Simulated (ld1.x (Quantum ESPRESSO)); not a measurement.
# Pseudopotential generation for zinc: PAW, PBEsol

Task: generate the file, and judge it by its errors in other configurations, its logarithmic derivatives, its ghosts and its cutoff.

Program: ld1.x (Quantum ESPRESSO) 7.5. Reference atom: PBEsol, scalar-relativistic, spherical and spin-unpolarised. All values are calculated.

### 1 Starting point

Typed settings, in words:

| Quantity | Value |
| --- | --- |
| element | zinc (Zn, Z = 30) |
| type | PAW |
| frozen core | [Ar] |
| valence charge | 12 |
| reference configuration | 3d10 4s2 4p0 |
| partial waves | 4s (bound): rcut 2.05, rcutus 2.35 bohr; 4s channel at 2.45 Ry: rcut 2.05, rcutus 2.35 bohr; 4p (bound, empty): rcut 3.10, rcutus 3.50 bohr; 4p channel at 1.7 Ry: rcut 3.10, rcutus 3.50 bohr; 3d (bound): rcut 1.30, rcutus 1.45 bohr; 3d channel at 1.1 Ry: rcut 1.30, rcutus 1.45 bohr |
| local potential | all-electron potential smoothed inside 3.20 bohr (lloc = -1) |
| core correction | not asked for |
| augmentation charge | PSQ, inside the norm-conserving radii |

### 2 The generation run

The input, Zn.in:

```
 &input
   title='Zn', zed=30., rel=1, dft='PBESOL', iswitch=3,
   config='[Ar] 3d10 4s2 4p0',
   nld=3, rlderiv=3.80, eminld=-3.0, emaxld=5.0, deld=0.02
 /
 &inputp
   pseudotype=3, lpaw=.true., tm=.true., lloc=-1, rcloc=3.20,
   nlcc=.false.,
   which_augfun='PSQ', rmatch_augfun_nc=.true.,
   file_pseudopw='Zn.UPF', file_wfcaegen='ae.wfc', file_wfcncgen='nc.wfc', file_beta='beta', file_chi='chi', file_wfcusgen='us.wfc'
 /
6
4S  1  0   2.00   0.00  2.05  2.35  0.0
4S  1  0   0.00   2.45  2.05  2.35  0.0
4P  2  1   0.00   0.00  3.10  3.50  0.0
4P  2  1   0.00   1.70  3.10  3.50  0.0
3D  3  2  10.00   0.00  1.30  1.45  0.0
3D  3  2   0.00   1.10  1.30  1.45  0.0
 &test
   configts(1)='3d10 4s2 4p0'
 /
```

Command:

```
$ ld1.x < Zn.in > Zn.out
```

Output in Zn.out (without the banner and most projector matrices):

```text
     Program LD1 v.7.5
     --------------------------- All-electron run ----------------------------

     Zn
     scalar relativistic calculation

     atomic number is 30.00
     dft =PBESOL   lsd =0 sic =0 latt =0  beta=0.20 tr2=1.0E-14
     Exchange-correlation= PBESOL
                           (   1   4  10   8   0   0   0)
     mesh =1201 r(mesh) =  99.36527 a.u. xmin = -7.00 dx = 0.01250
     1 Ry =  13.60569312 eV, c = 137.03599908

     n l     nl                  e(Ry)          e(Ha)          e(eV)
     1 0     1S 1( 2.00)      -699.5044      -349.7522     -9517.2419
     2 0     2S 1( 2.00)       -85.0583       -42.5292     -1157.2776
     2 1     2P 1( 6.00)       -73.7533       -36.8766     -1003.4647
     3 0     3S 1( 2.00)        -9.4756        -4.7378      -128.9227
     3 1     3P 1( 6.00)        -6.1192        -3.0596       -83.2557
     3 2     3D 1(10.00)        -0.7474        -0.3737       -10.1684
     4 0     4S 1( 2.00)        -0.4408        -0.2204        -5.9977
     4 1     4P 1( 0.00)        -0.0790        -0.0395        -1.0753

     final scf error:  5.9E-15 reached in  28 iterations

     Etot =   -3589.203378 Ry,   -1794.601689 Ha,  -48833.599715 eV

     Ekin =    3645.971382 Ry,    1822.985691 Ha,   49605.967760 eV
     Encl =   -8652.161112 Ry,   -4326.080556 Ha, -117718.648944 eV
     Eh   =    1557.122957 Ry,     778.561478 Ha,   21185.737103 eV
     Exc  =    -140.136604 Ry,     -70.068302 Ha,   -1906.655635 eV

     normalization and overlap integrals

     s(1S/1S) =  1.000000  <r> =   0.0503  <r2> =    0.0034  r(max) =   0.0329
     s(2S/2S) =  1.000000  <r> =   0.2264  <r2> =    0.0604  r(max) =   0.1894
     s(2P/2P) =  1.000000  <r> =   0.1984  <r2> =    0.0483  r(max) =   0.1513
     s(3S/3S) =  1.000000  <r> =   0.6815  <r2> =    0.5371  r(max) =   0.5908
     s(3P/3P) =  1.000000  <r> =   0.7137  <r2> =    0.6024  r(max) =   0.5908
     s(3D/3D) =  1.000000  <r> =   0.9119  <r2> =    1.1332  r(max) =   0.5620
     s(4S/4S) =  1.000000  <r> =   2.6422  <r2> =    8.2026  r(max) =   2.0882
     s(4P/4P) =  1.000000  <r> =   4.2950  <r2> =   22.8714  r(max) =   3.0383

     ------------------------ End of All-electron run ------------------------

     --------------------- Generating PAW atomic setup --------------------

      Generating local potential from pseudized AE potential:
      Matching radius rcloc =   3.2000

      Local pseudo, rcloc= 3.234 Estimated cut-off energy=     2.35 Ry

      Computing core charge for PAW:

       r > 0.33 : true rho core
       r < 0.33 : rho core = a sin(br)/r    a=  58.21  b=   7.23

      Integrated core pseudo-charge :  11.02
      Wfc-us  4S rcutus= 2.337  Estimated cut-off energy=     8.38 Ry
      Wfc-us  4S rcutus= 2.337  Estimated cut-off energy=    16.92 Ry
      Wfc-us  4P rcutus= 3.486  Estimated cut-off energy=     6.25 Ry
      Wfc-us  4P rcutus= 3.486  Estimated cut-off energy=    13.43 Ry
      Wfc-us  3D rcutus= 1.453  Estimated cut-off energy=    55.43 Ry
      Wfc-us  3D rcutus= 1.453  Estimated cut-off energy=    97.14 Ry

     Required augmentation: PSQ   radius:    3.500000

     Q pseudized with Bessel functions
     Expected ecutrho=     254.3846 due to l1=  2   l2=  2

     Estimated PAW energy = -240.925341 Ryd

     The PAW screened D coefficients
     0.25944     0.26574     0.00000     0.00000     0.00000     0.00000
     0.26574     0.34092     0.00000     0.00000     0.00000     0.00000
     0.00000     0.00000     0.00438     0.00701     0.00000     0.00000
     0.00000     0.00000     0.00701    -0.18722     0.00000     0.00000
     0.00000     0.00000     0.00000     0.00000    -3.71185    -2.97357
     0.00000     0.00000     0.00000     0.00000    -2.97357    -5.16950

     The PAW descreened D coefficients (US)
    -0.07225    -0.73341     0.00000     0.00000     0.00000     0.00000
    -0.73341    -0.26002     0.00000     0.00000     0.00000     0.00000
     0.00000     0.00000    -0.01913    -0.28876     0.00000     0.00000
     0.00000     0.00000    -0.28876    -0.47967     0.00000     0.00000
     0.00000     0.00000     0.00000     0.00000    -2.13909    -2.14931
     0.00000     0.00000     0.00000     0.00000    -2.14931    -5.41627

     ------------------- End of pseudopotential generation -------------------

     [... the all-electron block is printed once more ...]


     Computing logarithmic derivative in   3.78132
     Computing logarithmic derivative in   3.78132
     Computing the partial wave expansion
     R is outside the sphere for l=    0 j= 0.00
     R is outside the sphere for l=    0 j= 0.00
     R is outside the sphere for l=    1 j= 0.00
     R is outside the sphere for l=    1 j= 0.00
     R is outside the sphere for l=    2 j= 0.00
     R is outside the sphere for l=    2 j= 0.00

     ---------------------- Testing the pseudopotential ----------------------

     Zn
     scalar relativistic calculation

     atomic number is 30.00   valence charge is 12.00
     dft = SLA  PW   PSX  PSC   lsd =0 sic =0 latt =0  beta=0.20 tr2=1.0E-14
     mesh =1201 r(mesh) =  99.36527 xmin = -7.00 dx = 0.01250

     n l     nl             e AE (Ry)        e PS (Ry)    De AE-PS (Ry)
     3 2     3D   1(10.00)       -0.74737       -0.74737        0.00000
     1 0     4S   1( 2.00)       -0.44082       -0.44082        0.00000
     2 1     4P   1( 0.00)       -0.07904       -0.07904        0.00000

     eps = 4.6E-15  iter =  4

     Etot =   -3589.203378 Ry,   -1794.601689 Ha,  -48833.599715 eV
     Etotps =  -240.925343 Ry,    -120.462672 Ha,   -3277.956286 eV

     Ekin =     226.613752 Ry,     113.306876 Ha,    3083.237162 eV
     Encl =    -450.374990 Ry,    -225.187495 Ha,   -6127.663902 eV
     Ehrt =     122.972496 Ry,      61.486248 Ha,    1673.126041 eV
     Ecxc =    -140.136601 Ry,     -70.068300 Ha,   -1906.655587 eV

     ---------------------- End of pseudopotential test ----------------------
```

Wall time 2.8 s (1 thread of Neoverse-V1, shared host). (Generation and the later configuration tests together.)

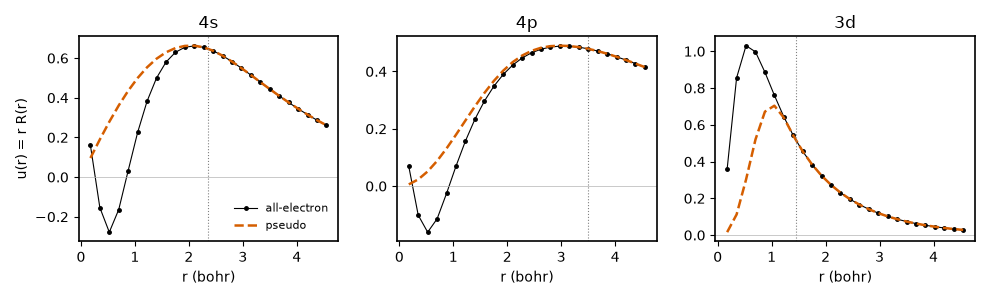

Bound waves of the atom and their pseudo partners (4s, 4p, 3d), with the matching radii dotted. The curves join 26 sampled radii, too few to resolve the innermost nodes.

### 3 Configuration tests

The input, Zn.test.in:

```
 &input
   title='Zn', zed=30., rel=1, dft='PBESOL', iswitch=2,
   config='[Ar] 3d10 4s2 4p0'
 /
 &test
   file_pseudo='Zn.UPF', nconf=8,
   configts(1)='3d10 4s2 4p0',
   configts(2)='3d10 4s1 4p0',
   configts(3)='3d10 4s0 4p0',
   configts(4)='3d9 4s0 4p0',
   configts(5)='3d9 4s2 4p1',
   configts(6)='3d10 4s1.5 4p0',
   configts(7)='3d9 4s2 4p0',
   configts(8)='3d10 4s0 4p1'
 /
```

Command:

```
$ ld1.x < Zn.test.in > Zn.test.out
```

Zn.test.out, the pseudopotential blocks, each with the warnings that came before it:

```text
     ---------------------- Testing the pseudopotential ----------------------

     Zn
     scalar relativistic calculation

     atomic number is 30.00   valence charge is 12.00
     dft =SLA  PW   PSX  PSC   lsd =0 sic =0 latt =0  beta=0.20 tr2=1.0E-14
     mesh =1201 r(mesh) =  99.36527 xmin = -7.00 dx = 0.01250

     n l     nl             e AE (Ry)        e PS (Ry)    De AE-PS (Ry)
     3 2     3D   1(10.00)       -0.74737       -0.74737        0.00000
     1 0     4S   1( 2.00)       -0.44082       -0.44082        0.00000
     2 1     4P   1( 0.00)       -0.07904       -0.07904        0.00000

     eps = 4.8E-15  iter =  4

     Etot =   -3589.203378 Ry,   -1794.601689 Ha,  -48833.599715 eV
     Etotps =  -240.925343 Ry,    -120.462672 Ha,   -3277.956286 eV

     Ekin =     226.613752 Ry,     113.306876 Ha,    3083.237162 eV
     Encl =    -450.374990 Ry,    -225.187495 Ha,   -6127.663902 eV
     Ehrt =     122.972496 Ry,      61.486248 Ha,    1673.126041 eV
     Ecxc =    -140.136601 Ry,     -70.068300 Ha,   -1906.655587 eV

     ---------------------- End of pseudopotential test ----------------------

     Warning: n=3, l=2 expected 0 nodes, found 1
     ---------------------- Testing the pseudopotential ----------------------

     Zn
     [...]
     n l     nl             e AE (Ry)        e PS (Ry)    De AE-PS (Ry)
     3 2     3D   1(10.00)       -1.45468       -1.45279       -0.00189
     1 0     4S   1( 1.00)       -1.02785       -1.02826        0.00040
     2 1     4P   1( 0.00)       -0.56657       -0.56624       -0.00034

     eps = 9.9E-16  iter = 11

     Etot =   -3588.475779 Ry,   -1794.237890 Ha,  -48823.700231 eV
     Etotps =  -240.197467 Ry,    -120.098734 Ha,   -3268.053029 eV
     dEtot_ae =       0.727599 Ry
     dEtot_ps =       0.727876 Ry,   Delta E=      -0.000277 Ry

     [...]
     ---------------------- End of pseudopotential test ----------------------

     Warning: convergence not achieved
     ---------------------- Testing the pseudopotential ----------------------

     Zn
     [...]
     n l     nl             e AE (Ry)        e PS (Ry)    De AE-PS (Ry)
     3 2     3D   1(10.00)       -2.26633       -2.21666       -0.04967  !
     1 0     4S   1( 0.00)       -1.67795       -1.64996       -0.02799  !
     2 1     4P   1( 0.00)       -1.13417       -1.10911       -0.02506  !

     eps = 5.9E-03  iter =201

     Etot =   -3587.127202 Ry,   -1793.563601 Ha,  -48805.351898 eV
     Etotps =  -238.148755 Ry,    -119.074378 Ha,   -3240.178884 eV
     dEtot_ae =       2.076176 Ry
     dEtot_ps =       2.776588 Ry,   Delta E=      -0.700412 Ry

     [...]
     ---------------------- End of pseudopotential test ----------------------

     BEWARE! Errors in PS-KS equations
     Warning: n=1, l=0 expected 0 nodes, found 3
     Warning: n=2, l=1 expected 0 nodes, found 4
     ---------------------- Testing the pseudopotential ----------------------

     Zn
     [...]
     n l     nl             e AE (Ry)        e PS (Ry)    De AE-PS (Ry)
     3 2     3D   1( 9.00)       -3.72556       -3.72556        0.00000
     1 0     4S   1( 0.00)       -2.59338       -2.59338        0.00000
     2 1     4P   1( 0.00)       -1.93722       -1.93722        0.00000

     eps = 1.1E-29  iter =  3

     Etot =   -3584.149866 Ry,   -1792.074933 Ha,  -48764.843178 eV
     Etotps =  -145.906289 Ry,     -72.953145 Ha,   -1985.156199 eV
     dEtot_ae =       5.053512 Ry
     dEtot_ps =      95.019054 Ry,   Delta E=     -89.965542 Ry

     [...]
     ---------------------- End of pseudopotential test ----------------------

     ---------------------- Testing the pseudopotential ----------------------

     Zn
     [...]
     n l     nl             e AE (Ry)        e PS (Ry)    De AE-PS (Ry)
     3 2     3D   1( 9.00)       -1.33799       -1.36479        0.02680  !
     1 0     4S   1( 2.00)       -0.63730       -0.63719       -0.00011
     2 1     4P   1( 1.00)       -0.19018       -0.18956       -0.00062

     eps = 2.9E-16  iter = 20

     Etot =   -3588.300612 Ry,   -1794.150306 Ha,  -48821.316959 eV
     Etotps =  -240.010890 Ry,    -120.005445 Ha,   -3265.514511 eV
     dEtot_ae =       0.902766 Ry
     dEtot_ps =       0.914454 Ry,   Delta E=      -0.011688 Ry

     [...]
     ---------------------- End of pseudopotential test ----------------------

     ---------------------- Testing the pseudopotential ----------------------

     Zn
     [...]
     n l     nl             e AE (Ry)        e PS (Ry)    De AE-PS (Ry)
     3 2     3D   1(10.00)       -1.08586       -1.08499       -0.00087
     1 0     4S   1( 1.50)       -0.72436       -0.72455        0.00019
     2 1     4P   1( 0.00)       -0.30877       -0.30868       -0.00008

     eps = 2.1E-15  iter =  9

     Etot =   -3588.913068 Ry,   -1794.456534 Ha,  -48829.649846 eV
     Etotps =  -240.634956 Ry,    -120.317478 Ha,   -3274.005363 eV
     dEtot_ae =       0.290310 Ry
     dEtot_ps =       0.290388 Ry,   Delta E=      -0.000077 Ry

     [...]
     ---------------------- End of pseudopotential test ----------------------

     ---------------------- Testing the pseudopotential ----------------------

     Zn
     [...]
     n l     nl             e AE (Ry)        e PS (Ry)    De AE-PS (Ry)
     3 2     3D   1( 9.00)       -1.93657       -1.96320        0.02663  !
     1 0     4S   1( 2.00)       -1.17029       -1.17030        0.00002
     2 1     4P   1( 0.00)       -0.65881       -0.65779       -0.00102

     eps = 3.0E-15  iter = 13

     Etot =   -3587.885309 Ry,   -1793.942655 Ha,  -48815.666476 eV
     Etotps =  -239.596300 Ry,    -119.798150 Ha,   -3259.873731 eV
     dEtot_ae =       1.318069 Ry
     dEtot_ps =       1.329043 Ry,   Delta E=      -0.010974 Ry

     [...]
     ---------------------- End of pseudopotential test ----------------------

     ---------------------- Testing the pseudopotential ----------------------

     Zn
     [...]
     n l     nl             e AE (Ry)        e PS (Ry)    De AE-PS (Ry)
     3 2     3D   1(10.00)       -1.58570       -1.58412       -0.00157
     1 0     4S   1( 0.00)       -1.10961       -1.11063        0.00102
     2 1     4P   1( 1.00)       -0.63646       -0.63703        0.00057

     eps = 6.7E-15  iter = 16

     Etot =   -3588.008485 Ry,   -1794.004242 Ha,  -48817.342364 eV
     Etotps =  -239.729540 Ry,    -119.864770 Ha,   -3261.686549 eV
     dEtot_ae =       1.194893 Ry
     dEtot_ps =       1.195804 Ry,   Delta E=      -0.000910 Ry

     [...]
     ---------------------- End of pseudopotential test ----------------------
```

2 tests gave no usable energy difference (3d10 4s0 4p0; 3d9 4s0 4p0).

Energies count from the reference configuration 3d10 4s2 4p0; the error is all-electron less pseudo. A star marks tests that logged a warning.

| valence configuration | charge | ΔE all-electron (eV) | error AE − PS (meV) |
| --- | --- | --- | --- |
| 3d10 4s1 4p0 * | +1 | 9.899 | -3.8 |
| 3d9 4s2 4p1 | 0 | 12.283 | -159 |
| 3d10 4s1.5 4p0 | +0.5 | 3.950 | -1.0 |
| 3d9 4s2 4p0 | +1 | 17.933 | -149 |
| 3d10 4s0 4p1 | +1 | 16.257 | -12 |

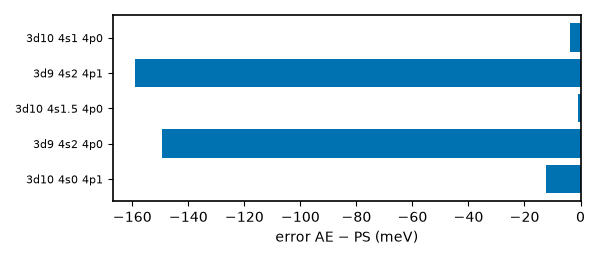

Error of the potential in each test configuration.

### 4 Does it scatter like the atom?

Taken from the files of the generation run. The phase is arctan(r·u′/u) with u = r·R, unwrapped, with energies in Ry. A pole is an energy at which the radial function vanishes at the test radius. The pseudo phase is shifted by a multiple of π to meet the all-electron one at the reference energy. Levels narrower than the energy grid can be missing from the poles. Left out: p, where the overlap operator is not positive , so their phases aren't trusted. The last column is the largest difference on the grid between −1 and +1 Ry.

| channel | radius (bohr) | reference (Ry) | poles AE | poles PS | window around the reference with phases within 0.05 rad (Ry) | largest difference near zero (rad) |
| --- | --- | --- | --- | --- | --- | --- |
| s | 3.78 | -0.44 | -0.18, 2.89 | -0.18, 2.89 | below 5.0 | 0.001 |
| d | 3.78 | -0.75 | -0.75, 1.64 | -0.75, 1.64 | below 2.9 | 0.002 |

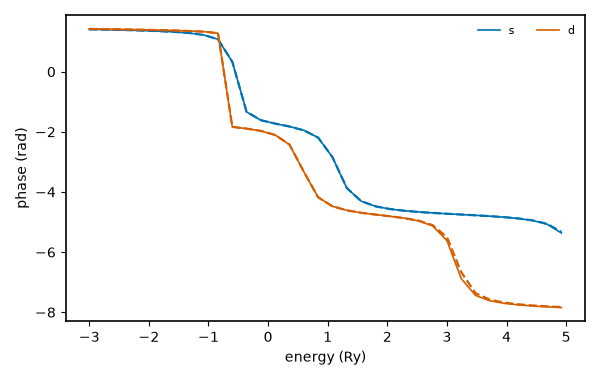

Phases by channel: all-electron solid, pseudo dashed.

### 5 Plane-wave convergence, by spherical Bessel functions

This step uses the generator's waves and projectors in a separate script. Basis: spherical Bessel functions vanishing at 20 bohr, q² up to the cutoff; potential fixed at the reference.

No cutoffs are read. The overlap operator is not positive in p (lowest eigenvalue -82.765), so the test is not defined there. The ghost test is not conclusive.

### 6 Results

| quantity | value |
| --- | --- |
| cutoffs | not determined |
| bound ghosts | not determined |
| largest test error (AE − PS) | -159 meV, for 3d9 4s2 4p1 (2 tests unsolved) |
| largest phase difference near zero energy, channels read | 0.002 rad |
| lowest eigenvalue of the overlap (Bessel basis) | -82.765 (p) |
| density cutoff estimated by the generator | 254 Ry |

What this shows: The overlap operator is not positive definite in p, so a plane-wave run would break down once the basis is large enough. By total energies transferability is poor: the largest error is 159 meV on 12.3 eV, for 3d9 4s2 4p1. Of the tests 2 gave no usable energy difference, which is a warning in itself. No cutoffs are read. Ghosts could not be judged. Near zero energy the phases of the channels with partial waves that could be evaluated agree within 0.002 rad.
